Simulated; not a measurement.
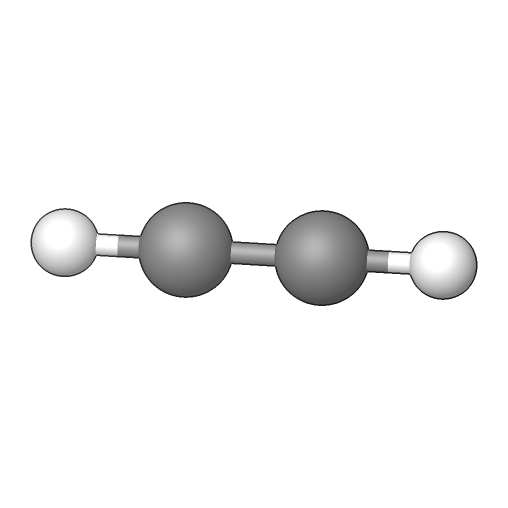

A ball-and-stick model of a molecule. Colours: carbon grey, hydrogen white.

Describe the molecule.

Formula C₂H₂. The point group is D∞h. All atoms lie on one line. Coordination: 2 C linear.

More results for the same structure follow; atom numbers are the same in all pictures, views and colours differ. Computed geometry: PBE0-D4/def2-TZVP optimisation.

## Charges

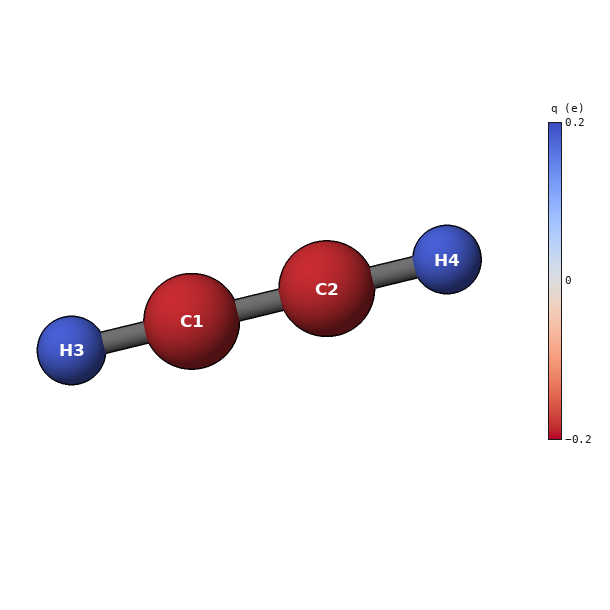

Atoms are coloured by their Mulliken charges. Level of theory: RKS PBE0-D4/def2-TZVP.

Give the Mulliken charges atom by atom.

```csv
atom,value (e)
C1,−0.19
C2,−0.19
H3,0.19
H4,0.19
```

## Vibrations

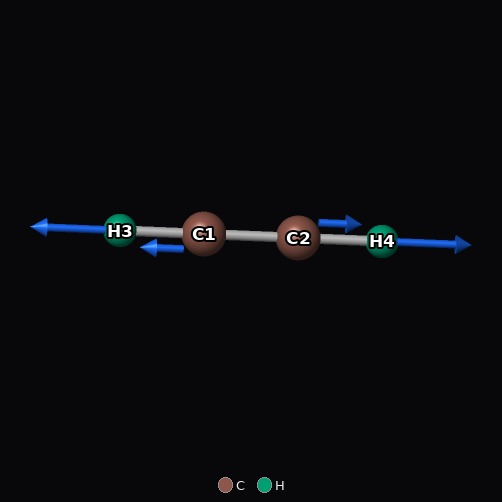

The arrows show one normal mode. Harmonic vibrations computed with RKS PBE0-D4/def2-TZVP at a stationary point of the same level.

Question: What kind of motion is it?

Answer: Mostly C–C stretching.

Question: At what wavenumber does it lie?

Answer: 2084 cm⁻¹; it is mode 5 of 7 counted from the lowest.

## Electronic properties

Properties computed with RKS PBE0-D4/def2-TZVPP.

Predict the main results.

- HOMO energy (Kohn–Sham orbital): −8.43 eV
- LUMO energy (Kohn–Sham orbital): 0.86 eV
- HOMO–LUMO gap: 9.29 eV

Mulliken values depend strongly on the basis set and can even reverse the polarity of a bond.

Wall times with 4 atoms in the input: PBE0-D4/def2-TZVPP, 0.3 s; PBE0-D4/def2-TZVP relaxation, 1.2 s; PBE0-D4/def2-TZVP vibrational analysis, 4.4 s. They ran on 4 threads of Arm Neoverse V2. Launch command: `dft run in.yaml --threads 4 --pin off --events-out ev --progress --plain --max-ram 9574MiB`. Each time covers all that its run computed. The hosts were shared with other jobs. The program was a development build.
